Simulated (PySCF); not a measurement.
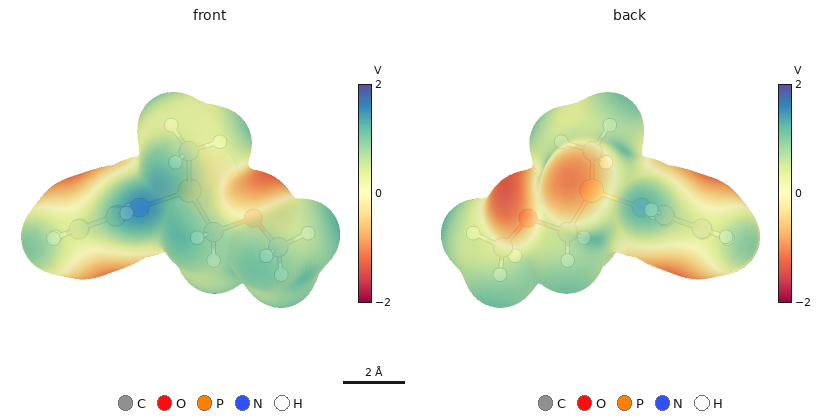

Figure. C7H12NOP. The molecular electrostatic potential painted on the density surface at 0.004 e/bohr³, seen from the front and from behind; red is negative and blue positive.

Geometry: GFN2-xTB.

Computed with PBE0/pcSseg-1, SCF density, gas phase, non-relativistic in PySCF 2.14.0.

```xyz
22

C    -3.5986   -0.0469   -0.8397
O    -2.5944    0.1491    0.1228
C    -1.3289   -0.2973   -0.2916
P    -0.2536   -0.1273    1.2304
C    -0.2574    1.7192    1.3186
N     1.2812   -0.3938    0.4738
C     1.8690    0.2363   -0.5924
C     3.0786   -0.3419   -0.8358
C     3.2504   -1.3730    0.1151
C     2.1369   -1.3775    0.8986
H    -3.3758    0.5033   -1.7627
H    -4.5236    0.3287   -0.4066
H    -3.7132   -1.1103   -1.0835
H    -0.9522    0.2945   -1.1427
H    -1.3592   -1.3550   -0.6000
H    -0.0003    2.1734    0.3632
H    -1.2575    2.0328    1.6110
H     0.4524    2.0405    2.0795
H     1.3931    1.0515   -1.1020
H     3.7720   -0.0645   -1.6056
H     4.0976   -2.0246    0.2014
H     1.8731   -1.9977    1.7331
```

Where is the surface potential most negative and most positive?

Answer. The most negative region (about −1.3 V) lies over O2, the most positive (about +1.5 V) over H19. O2 is a likely acceptor of a hydrogen bond.

What dipole moment does the calculation give?

Answer. Its dipole moment is 2.26 D.

Time and hardware: the PBE0/pcSseg-1 NMR shielding run behind this (22 atoms in its input) needed 57 s of wall time on one thread of Arm Neoverse V2, with a peak memory of 1.1 GiB. The host was shared, so the time is rough.
